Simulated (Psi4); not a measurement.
# Single-point calculation of CH₆Si

System: CH₆Si.
Method: PBE0/def2-TZVP, RKS, dispersion D4 (Psi4 1.11).

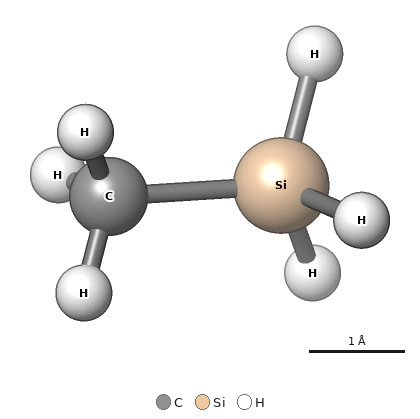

Fig. 1: The structure as given in the input (ball-and-stick view, seen at a tilt). Bond lengths as drawn: C–H 0.93 to 1.09 Å, C–Si 1.87 Å and H–Si 1.49 Å.

**Key numbers**

```tsv
quantity	value
outcome	converged
total energy	−331.030341 hartree
dispersion energy	−0.003098 hartree
basis functions	104
HOMO	−9.23 eV
LUMO	0.74 eV
dipole moment	0.86 D
hardware	1 thread of AMD EPYC (Zen 3), 192 GiB of memory available, shared host
wall time	15 s
peak memory	0.71 GiB
```

**The input (job.dat)**
```
memory 1600 mb

molecule {
  0 1
  C     -0.094955     0.145066    -1.042225
  Si     0.248965    -0.309224     0.739575
  H     -1.153925     0.017836    -1.277505
  H      0.395470    -0.391420    -1.619800
  H      0.173145     1.186046    -1.235785
  H     -0.538415     0.551546     1.663465
  H      1.692105    -0.134684     1.057945
  H     -0.116565    -1.727884     1.000855
  symmetry c1
}

set basis def2-TZVP
set reference rks

e = energy("pbe0-d4")
```

Command:
```bash
psi4 -n 1 job.dat job.out
```

**Output**
```
Psi4 1.11 release

   => Loading Basis Set <=

    Name: DEF2-TZVP
    Role: ORBITAL
    Keyword: BASIS

   => PBE0-D4(BJ,EEQ)ATM: Empirical Dispersion <=

        a1 =       0.400856
        a2 =       5.029288
       alp =      16.000000
        s6 =       1.000000
        s8 =       1.200655
        s9 =       1.000000
        ga =       3.000000
        gc =       2.000000
        wf =       6.000000

         ---------------------------------------------------------
                                   SCF
                              RKS Reference
                        1 Threads,   1525 MiB Core
         ---------------------------------------------------------

  ==> Geometry <==

    Molecular point group: c1
    Full point group: C1

    Geometry (in Angstrom), charge = 0, multiplicity = 1:

       Center              X                  Y                   Z               Mass
    ------------   -----------------  -----------------  -----------------  -----------------
         C           -0.231431247291     0.306130362801    -1.211056838502    12.000000000000
         SI           0.112488752709    -0.148159637199     0.570743161498    27.976926534650
         H           -1.290401247291     0.178900362801    -1.446336838502     1.007825032230
         H            0.258993752709    -0.230355637199    -1.788631838502     1.007825032230
         H            0.036668752709     1.347110362801    -1.404616838502     1.007825032230
         H           -0.674891247291     0.712610362801     1.494633161498     1.007825032230
         H            1.555628752709     0.026380362801     0.889113161498     1.007825032230
         H           -0.253041247291    -1.566819637199     0.832023161498     1.007825032230

  Running in c1 symmetry.

  Rotational constants: A =      1.93416  B =      0.36951  C =      0.36714 [cm^-1]
  Rotational constants: A =  57984.69516  B =  11077.73315  C =  11006.65002 [MHz]
  Nuclear repulsion =   63.565643825588197

  Charge       = 0
  Multiplicity = 1
  Electrons    = 26
  Nalpha       = 13
  Nbeta        = 13

  ==> Algorithm <==

  SCF Algorithm Type is DF.
  DIIS enabled.
  MOM disabled.
  Fractional occupation disabled.
  Guess Type is SAD.
  Energy threshold   = 1.00e-06
  Density threshold  = 1.00e-06
  Integral threshold = 1.00e-12

  ==> Primary Basis <==

  Basis Set: DEF2-TZVP
    Blend: DEF2-TZVP
    Number of shells: 48
    Number of basis functions: 104
    Number of Cartesian functions: 114
    Spherical Harmonics?: true
    Max angular momentum: 3

  ==> DFT Potential <==

   => LibXC <=

    Version 7.1.2

   => Composite Functional: PBE0-D4BJEEQATM <=

    PBE0-d4bjeeqatm Hyb-GGA Exchange-Correlation Functional

    Deriv               =              1
    GGA                 =           TRUE
    Meta                =          FALSE

    Exchange Hybrid     =           TRUE
    MP2 Hybrid          =          FALSE

   => Exchange Functionals <=

    0.7500   Perdew, Burke & Ernzerhof

   => Exact (HF) Exchange <=

    0.2500               HF

   => Correlation Functionals <=

    1.0000   Perdew, Burke & Ernzerhof

   => LibXC Density Thresholds  <==

    XC_HYB_GGA_XC_PBEH:  1.00E-15

   => Molecular Quadrature <=

    Radial Scheme          =       TREUTLER
    Pruning Scheme         =           NONE
    Nuclear Scheme         =       TREUTLER

    Blocking Scheme        =         OCTREE
    BS radius alpha        =              1
    Pruning alpha          =              1
    Radial Points          =             75
    Spherical Points       =            302
    Total Points           =         173742
    Total Blocks           =           1357
    Max Points             =            256
    Max Functions          =            104
    Weights Tolerance      =       1.00E-15

   => Loading Basis Set <=

    Name: (DEF2-TZVP AUX)
    Role: JKFIT
    Keyword: DF_BASIS_SCF

  ==> Integral Setup <==

  DFHelper Memory: AOs need 0.028 GiB; user supplied 0.660 GiB.
  SCF_SUBTYPE=INCORE selected. In-core MEM_DF algorithm will be used.
  Using in-core AOs.

  ==> MemDFJK: Density-Fitted J/K Matrices <==

    J tasked:                   Yes
    K tasked:                   Yes
    wK tasked:                   No
    Memory [MiB]:               676
    Algorithm:                 Core
    Schwarz Cutoff:           1E-12
    Mask sparsity (%):       0.1664
    Fitting Condition:        1E-10

   => Auxiliary Basis Set <=

  Basis Set: (DEF2-TZVP AUX)
    Blend: DEF2-UNIVERSAL-JKFIT
    Number of shells: 99
    Number of basis functions: 311
    Number of Cartesian functions: 364
    Spherical Harmonics?: true
    Max angular momentum: 4

  Cached 100.0% of DFT collocation blocks in 0.457 [GiB].

  Minimum eigenvalue in the overlap matrix is 1.0710021224E-03.
  Reciprocal condition number of the overlap matrix is 1.4919812300E-04.
    Using symmetric orthogonalization.

  ==> Pre-Iterations <==

  SCF Guess: Superposition of Atomic Densities via on-the-fly atomic UHF (no occupation information).

   -------------------------
    Irrep   Nso     Nmo
   -------------------------
     A        104     104
   -------------------------
    Total     104     104
   -------------------------

  ==> Iterations <==

                           Total Energy        Delta E     RMS |[F,P]|

   @DF-RKS iter SAD:  -330.53513198177490   -3.30535e+02   0.00000e+00
   @DF-RKS iter   1:  -330.76144126613508   -2.26309e-01   7.35897e-03 ADIIS/DIIS
   @DF-RKS iter   2:  -330.68539234652292    7.60489e-02   7.40888e-03 ADIIS/DIIS
   @DF-RKS iter   3:  -331.02745696353520   -3.42065e-01   7.03021e-04 ADIIS/DIIS
   @DF-RKS iter   4:  -331.03023865743086   -2.78169e-03   1.62647e-04 ADIIS/DIIS
   @DF-RKS iter   5:  -331.03033661050182   -9.79531e-05   2.83534e-05 DIIS
   @DF-RKS iter   6:  -331.03034084023835   -4.22974e-06   5.68752e-06 DIIS
   @DF-RKS iter   7:  -331.03034104322961   -2.02991e-07   5.92670e-07 DIIS
  Energy and wave function converged.

  ==> Post-Iterations <==

   Electrons on quadrature grid:
      Ntotal   =   25.9999914576 ; deviation = -8.542e-06

    Orbital Energies [Eh]
    ---------------------

    Doubly Occupied:

       1A    -66.230104     2A    -10.192709     3A     -5.313082
       4A     -3.646653     5A     -3.646646     6A     -3.646083
       7A     -0.741927     8A     -0.535664     9A     -0.445900
      10A     -0.426038    11A     -0.345090    12A     -0.343281
      13A     -0.339182

    Virtual:

      14A      0.027268    15A      0.060507    16A      0.061861
      17A      0.076481    18A      0.100690    19A      0.107350
      20A      0.128690    21A      0.187497    22A      0.187897
      23A      0.201952    24A      0.206183    25A      0.215422
      26A      0.252023    27A      0.297293    28A      0.300564
      29A      0.335255    30A      0.336510    31A      0.355545
      32A      0.421699    33A      0.450158    34A      0.468647
      35A      0.506825    36A      0.576523    37A      0.588491
      38A      0.598008    39A      0.660631    40A      0.749310
      41A      0.751486    42A      0.896251    43A      0.904434
      44A      0.932612    45A      0.941110    46A      1.022996
      47A      1.025173    48A      1.042773    49A      1.045053
      50A      1.105619    51A      1.106806    52A      1.132010
      53A      1.166550    54A      1.294009    55A      1.342032
      56A      1.347940    57A      1.395475    58A      1.396713
      59A      1.484621    60A      1.559151    61A      1.592332
      62A      1.605049    63A      1.627632    64A      1.878532
      65A      1.879217    66A      1.884591    67A      1.903759
      68A      1.911186    69A      1.938191    70A      2.006484
      71A      2.023639    72A      2.026967    73A      2.076108
      74A      2.275080    75A      2.361524    76A      2.365320
      77A      2.403133    78A      2.410745    79A      2.442260
      80A      2.530488    81A      2.530681    82A      2.643833
      83A      2.660670    84A      2.719476    85A      2.855584
      86A      2.856680    87A      3.028023    88A      3.077588
      89A      3.101229    90A      3.325634    91A      3.334736
      92A      3.393026    93A      3.455740    94A      3.547479
      95A      3.594787    96A      3.658655    97A      4.300157
      98A      4.348560    99A      4.693550   100A      6.212780
     101A      6.213253   102A      6.478480   103A     11.105475
     104A     22.433061

    Final Occupation by Irrep:
              A
    DOCC [    13 ]
    NA   [    13 ]
    NB   [    13 ]

  @DF-RKS Final Energy:  -331.03034104322961

   => Energetics <=

    Nuclear Repulsion Energy =             63.5656438255881966
    One-Electron Energy =                -582.1965886184946157
    Two-Electron Energy =                 209.1398884260057969
    DFT Exchange-Correlation Energy =     -21.5361862215081850
    Empirical Dispersion Energy =          -0.0030984548207698
    VV10 Nonlocal Energy =                  0.0000000000000000
    Total Energy =                       -331.0303410432296118

Computation Completed

Properties will be evaluated at   0.000000,   0.000000,   0.000000 [a0]

Properties computed using the SCF density matrix

 Multipole Moments:

 ------------------------------------------------------------------------------------
     Multipole            Electronic (a.u.)      Nuclear  (a.u.)        Total (a.u.)
 ------------------------------------------------------------------------------------

 L = 1.  Multiply by 2.5417464519 to convert [e a0] to [Debye]
 Dipole X            :          0.2897169           -0.3416387           -0.0519218
 Dipole Y            :         -0.3647144            0.4353427            0.0706283
 Dipole Z            :          0.9960417           -1.3223411           -0.3262994
 Magnitude           :                                                    0.3378691

 ------------------------------------------------------------------------------------

	total time  =         12 seconds =       0.20 minutes

    Psi4 run time: 0:00:12.88
```

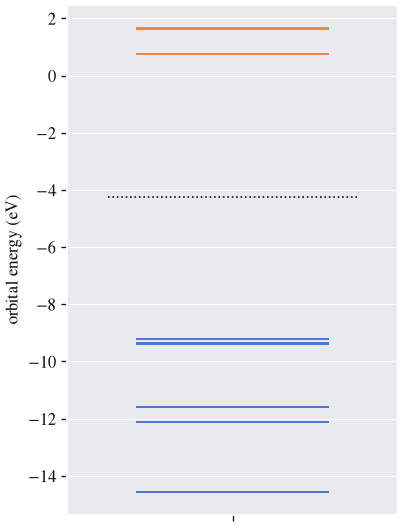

Fig. 2: Orbital energies near the frontier; the dotted line parts filled from empty levels, and levels within 0.02 eV of each other stand side by side. Highest filled −9.23 eV, lowest empty 0.74 eV, 9.97 eV apart.
